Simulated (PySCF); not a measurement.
Consider C8H21GaTe.

```xyz
31

Ga   -0.1414    0.1067   -0.6665
Te   -0.2016   -0.0569    2.1825
C     1.5827    1.0808    2.5364
C     0.7777   -1.9646    2.2191
H     2.3350    0.7979    1.7902
H     1.9442    0.9004    3.5561
H     1.3200    2.1398    2.4136
H     1.5725   -1.9701    1.4628
H     1.1826   -2.1564    3.2203
H     0.0224   -2.7199    1.9660
C     1.8384    0.0566   -0.9904
C     2.1512   -0.1417   -2.4738
H     2.3105   -0.7514   -0.4038
H     2.2925    0.9996   -0.6379
H     3.2346   -0.1536   -2.6876
H     1.7401   -1.0920   -2.8531
H     1.7155    0.6604   -3.0934
C    -1.0993    1.8403   -0.9973
C    -1.8690    2.4489    0.1703
H    -1.7955    1.6545   -1.8353
H    -0.3645    2.5695   -1.3812
H    -2.4062    3.3737   -0.1040
H    -2.6214    1.7527    0.5768
H    -1.2014    2.7174    1.0089
C    -1.1721   -1.5789   -1.0042
C    -2.5839   -1.5968   -0.4285
H    -0.5962   -2.4541   -0.6540
H    -1.2183   -1.6921   -2.1034
H    -3.1561   -2.4999   -0.7045
H    -2.5821   -1.5538    0.6758
H    -3.1723   -0.7278   -0.7665
```

Geometry: PBE0-D3(BJ)/def2-SVP; core potentials replace the inner electrons of Te.

Theory: PBE0/def2-SVPD, SCF density, gas phase, scalar-relativistic core potentials on the heavy atoms in PySCF 2.14.0.

> What can the converged electron density and electron localisation function tell about the bonding?

C–Te (2.15 Å): the density is about 0.76 e/Å³ at the midpoint; the ELF peaks at about 0.90 between the atoms (localised, covalent bonding).
Ga–Te (2.85 Å): ρ at the midpoint is about 0.33 e/Å³, with its minimum of 0.26 e/Å³ about 1.2 Å from Ga; the ELF peaks at about 0.85 between the atoms (localised, covalent bonding).
C–H (1.11 Å): ρ at the midpoint is about 1.9 e/Å³; the ELF climbs to about 1 towards the hydrogen, as it does in any bond to H: an ordinary covalent bond to hydrogen.

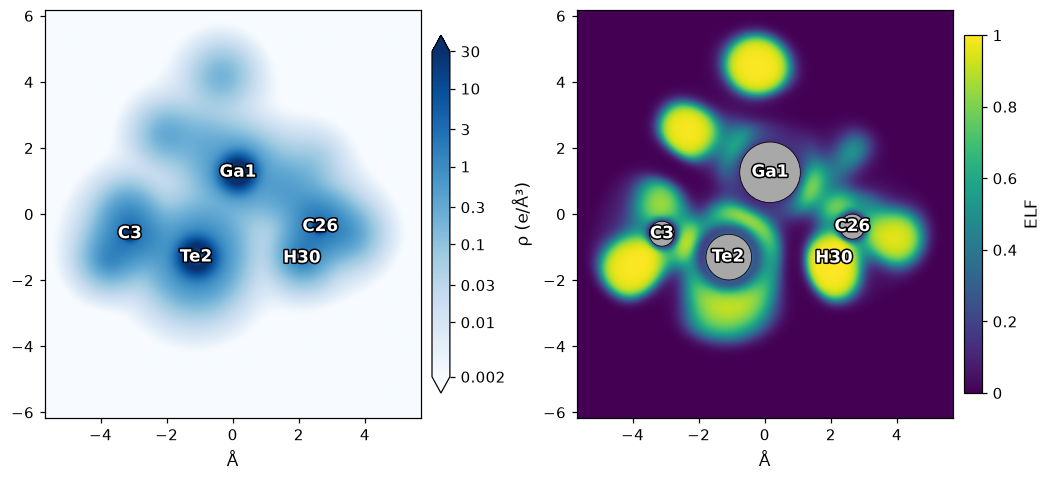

Computed electron density and electron localisation function on the plane of atoms Ga1, Te2 and C3, in this order. Grey discs cover the atomic cores in the ELF map. 

The TDDFT PBE0/def2-SVPD run behind this (31 atoms in its input) took 1.7 min of wall time on 2 threads of AMD EPYC 9R45, with a peak memory of 3.3 GiB. The host was shared, so the time is rough.
